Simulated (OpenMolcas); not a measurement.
**Excited-state calculation, with input and output: BH2F (part 1 of 2)**

BH2F, computed with FCI/STO-3G, RHF (OpenMolcas 26.06).

The geometry comes from this level: GFN2-xTB.

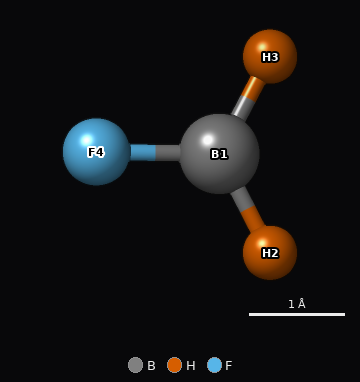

Fig. 1: The structure as given in the input (ball-and-stick view, seen on its broad side; atoms are numbered from 1 in the order of the input).

**Input file**
```
* BFH2 full CI

&gateway
  baslib=$CurrDir
  coord=coord.xyz
  basis=STO-3G
  group=NoSym

&seward

&rasscf
  fileorb=$CurrDir/step1.ScfOrb
  spin=1
  nactel=12 0 0
  inactive=2
  ras2=10
  ciroot=4 4 1
  orblisting=Nothing
  cionly

&rassi
  nrofjobiphs=1 all
```

**File coord.xyz**
```
4

B      0.029990     0.049200     0.000600
H      1.198420    -0.033970     0.015630
H     -0.578270     1.050180    -0.019450
F     -0.650140    -1.065400     0.003230
```

Run as:
```bash
export MOLCAS_MEM=1860
pymolcas step3.input > step3.log
```

**Log**
```
--- Start Module: gateway ---

                                              &GATEWAY

                       available to each process: 1.9 GB of memory, 1 thread

 Basis Set     1 Label: B.STO-3G
 Basis set is read from library:.
 basistype.tbl is not found

 Basis Set     2 Label: H.STO-3G
 Basis set is read from library:.
 basistype.tbl is not found

 Basis Set     3 Label: F.STO-3G
 Basis set is read from library:.
 basistype.tbl is not found

++    Symmetry information:
      ---------------------

                    Character Table for C1

                             E
                    a        1  x, y, xy, Rz, z, xz, Ry, yz, Rx, I
--

++    Basis set information:
      ----------------------

      Basis set label: B.STO-3G.........

      Electronic valence basis set:
      ------------------
      Associated Effective Charge   5.000000 au
      Associated Actual Charge      5.000000 au
      Nuclear Model: Point charge

      Shell  nPrim  nBasis  Cartesian Spherical Contaminant
         s       6       2        X
         p       3       1        X

      Basis set label: H.STO-3G.........

      Electronic valence basis set:
      ------------------
      Associated Effective Charge   1.000000 au
      Associated Actual Charge      1.000000 au
      Nuclear Model: Point charge

      Shell  nPrim  nBasis  Cartesian Spherical Contaminant
         s       3       1        X

      Basis set label: F.STO-3G.........

      Electronic valence basis set:
      ------------------
      Associated Effective Charge   9.000000 au
      Associated Actual Charge      9.000000 au
      Nuclear Model: Point charge

      Shell  nPrim  nBasis  Cartesian Spherical Contaminant
         s       6       2        X
         p       3       1        X
--

++    Molecular structure info:
      -------------------------

                    ************************************************
                    **** Cartesian Coordinates / bohr, angstrom ****
                    ************************************************

     Center  Label                x              y              z                     x              y              z
        1      B1               0.056673       0.092975       0.001134              0.029990       0.049200       0.000600
        2      H2               2.264686      -0.064194       0.029536              1.198420      -0.033970       0.015630
        3      H3              -1.092772       1.984553      -0.036755             -0.578270       1.050180      -0.019450
        4      F4              -1.228587      -2.013314       0.006104             -0.650140      -1.065400       0.003230

                    ***************************************
                    *    InterNuclear Distances / bohr    *
                    ***************************************

               1 B1            2 H2            3 H3            4 F4
    1 B1       0.000000
    2 H2       2.213782        0.000000
    3 H3       2.213758        3.933736        0.000000
    4 F4       2.467462        4.000321        4.000403        0.000000

                    *******************************************
                    *    InterNuclear Distances / angstrom    *
                    *******************************************

               1 B1            2 H2            3 H3            4 F4
    1 B1       0.000000
    2 H2       1.171483        0.000000
    3 H3       1.171471        2.081643        0.000000
    4 F4       1.305725        2.116879        2.116922        0.000000

                    **************************************
                    *    Valence Bond Angles / degree    *
                    **************************************
                          Atom centers                 Phi
                      2 H2       1 B1       3 H3       125.36
                      2 H2       1 B1       4 F4       117.32
                      3 H3       1 B1       4 F4       117.32
--

            Nuclear Potential Energy             27.50834816 au

--- Stop Module: gateway /rc=_RC_ALL_IS_WELL_ ---

--- Start Module: seward ---

                                              &SEWARD

                       available to each process: 1.9 GB of memory, 1 thread

               SEWARD will generate:
                  Multipole Moment integrals up to order  2
                  Kinetic Energy integrals
                  Nuclear Attraction integrals (point charge)
                  One-Electron Hamiltonian integrals
                  Velocity integrals
                  Orbital angular momentum around ( -0.6725  -1.1020   0.0038 )
                  Velocity quadrupole around ( -0.6725  -1.1020   0.0038 )
                  Two-Electron Repulsion integrals

                   Integrals are discarded if absolute value <: 1.00E-14
                   Integral cutoff threshold is set to       <: 1.00E-16

            Nuclear Potential Energy             27.50834816 au

      Basis set specifications :
      Symmetry species         a
      Basis functions           12

--- Stop Module: seward /rc=_RC_ALL_IS_WELL_ ---

--- Start Module: rasscf ---

                                              &RASSCF

                       available to each process: 1.9 GB of memory, 1 thread

      Header of the ONEINT file:
      --------------------------

      OrdInt status: non-squared

      Cartesian coordinates in angstrom:
      -----------------------------------------------------
      No.  Label        X            Y            Z
      -----------------------------------------------------
       1   B1         0.02999000   0.04920000   0.00060000
       2   H2         1.19842000  -0.03397000   0.01563000
       3   H3        -0.57827000   1.05018000  -0.01945000
       4   F4        -0.65014000  -1.06540000   0.00323000
      -----------------------------------------------------
      Nuclear repulsion energy =   27.50834816

++    Wave function specifications:
      -----------------------------

      Number of closed shell electrons           4
      Number of electrons in active shells      12
      Max number of holes in RAS1 space          0
      Max nr of electrons in RAS3 space          0
      Number of inactive orbitals                2
      Number of active orbitals                 10
      Number of secondary orbitals               0
      Spin quantum number                      0.0
      State symmetry                             1
--

++    Orbital specifications:
      -----------------------

      Symmetry species                           1
                                                 a
      Frozen orbitals                            0
      Inactive orbitals                          2
      Active orbitals                           10
      RAS1 orbitals                              0
      RAS2 orbitals                             10
      RAS3 orbitals                              0
      Secondary orbitals                         0
      Deleted orbitals                           0
      Number of basis functions                 12
--

++    CI expansion specifications:
      ----------------------------

      Number of CSFs                         13860
      Number of spin combinations            22155
      Number of determinants                 44100
      Number of root(s) required                 4
      Root chosen for geometry opt.              4
      CI roots used                              1     2     3     4
      weights                                0.250 0.250 0.250 0.250
      highest root included in the CI            4
      max. size of the explicit Hamiltonian    200
--

++    Optimization specifications:
      ----------------------------

      RASSCF algorithm: Conventional
      Maximum number of macro iterations       200
      Maximum number of SX iterations          100
      Threshold for RASSCF energy            1.000E-08
      Threshold for max MO rotation          1.000E-01
      Threshold for max BLB element          1.000E-04
      Level shift parameter                  5.000E-01
      Make Quasi-Newton update
--

      The MO-coefficients are taken from the file:
      step1.ScfOrb
      Title: SCF orbitals

      Total molecular charge    0.00

      ************************************************************************************************************************
      *                                            Wave function control section                                             *
      ************************************************************************************************************************

                                         CASCI only, no orbital optimization will be done.
                                         -------------------------------------------------

          iter iter root      energy       change     param      element    value   shift minimum  type update hh:mm:ss
 Nr of preliminary CI iterations:  12
        1   1    0    0  -123.42775397    0.00E+00   0.00E+00    2  10 1  1.47E-02*  0.00   0.00    SX    NO    0:00:02

      ************************************************************************************************************************
                                                      Wave function printout:
                       occupation of active orbitals, and spin coupling of open shells (u,d: Spin up or down)
      ************************************************************************************************************************

      Note: transformation to natural orbitals
      has been made, which may change the order of the CSFs.

      printout of CI-coefficients larger than  0.05 for root  1
      energy=    -123.685166
      conf/sym  1111111111     Coeff  Weight
             1  2222220000  -0.97147 0.94376
            16  2222u2d000   0.09012 0.00812
            80  222u2d0u0d  -0.05387 0.00290
           216  2222022000   0.08286 0.00687
           969  222uu2d0d0   0.06824 0.00466

      printout of CI-coefficients larger than  0.05 for root  2
      energy=    -123.441622
      conf/sym  1111111111     Coeff  Weight
             2  22222ud000   0.92548 0.85652
            12  222220u00d   0.07112 0.00506
            17  2222ud2000   0.09397 0.00883
            59  222u2dud00  -0.07139 0.00510
            65  222u2du0d0   0.07118 0.00507
            96  22u222d000  -0.21312 0.04542
           117  22u22du00d   0.07119 0.00507
           139  2u222dud00   0.10514 0.01106
           316  22u2d22000  -0.10900 0.01188
          1149  22uu22d0d0   0.09298 0.00865

      printout of CI-coefficients larger than  0.05 for root  3
      energy=    -123.305450
      conf/sym  1111111111     Coeff  Weight
            56  222u22d000   0.92402 0.85382
           136  2u2222d000   0.23834 0.05680
           266  222ud22000   0.10412 0.01084
           366  2u22d22000   0.10622 0.01128
           472  222022u0d0   0.08268 0.00684
           567  2u2d22ud00   0.08260 0.00682
           572  2u2d22u0d0   0.08994 0.00809
          1194  2u2u22d0d0  -0.06158 0.00379

      printout of CI-coefficients larger than  0.05 for root  4
      energy=    -123.278778
      conf/sym  1111111111     Coeff  Weight
             1  2222220000   0.11608 0.01347
            11  22222u000d   0.05010 0.00251
            16  2222u2d000   0.90039 0.81070
            58  222u220d00  -0.06160 0.00379
            64  222u2200d0  -0.19416 0.03770
           116  22u222000d  -0.05990 0.00359
           138  2u22220d00  -0.06639 0.00441
           144  2u222200d0  -0.08196 0.00672
           216  2222022000   0.25009 0.06254
           272  222ud2u0d0   0.07137 0.00509
           367  2u22d2ud00   0.06775 0.00459
           969  222uu2d0d0   0.08962 0.00803

      Natural orbitals and occupation numbers for root  1
      sym 1:   1.999525   1.982295   1.996043   1.975147   1.966942   1.979754   0.036353   0.025921   0.019507   0.018512

      Natural orbitals and occupation numbers for root  2
      sym 1:   1.999541   1.980675   1.957489   1.961699   1.990096   1.020442   1.009246   0.037572   0.020766   0.022474

      Natural orbitals and occupation numbers for root  3
      sym 1:   1.997621   1.957169   1.997204   1.013678   1.991167   1.968237   1.006307   0.037583   0.009153   0.021880

      Natural orbitals and occupation numbers for root  4
      sym 1:   1.998342   1.973718   1.990864   1.930913   1.441260   1.977224   0.565033   0.025658   0.071990   0.024998

      ************************************************************************************************************************
      *                                                    Final results                                                     *
      ************************************************************************************************************************

++    Final optimization conditions:
      ------------------------------
```

Time and hardware: the OpenMolcas run behind this (4 atoms in its input) needed 17 s of wall time on one thread of Arm Neoverse V1. The host was shared, so the time is rough.
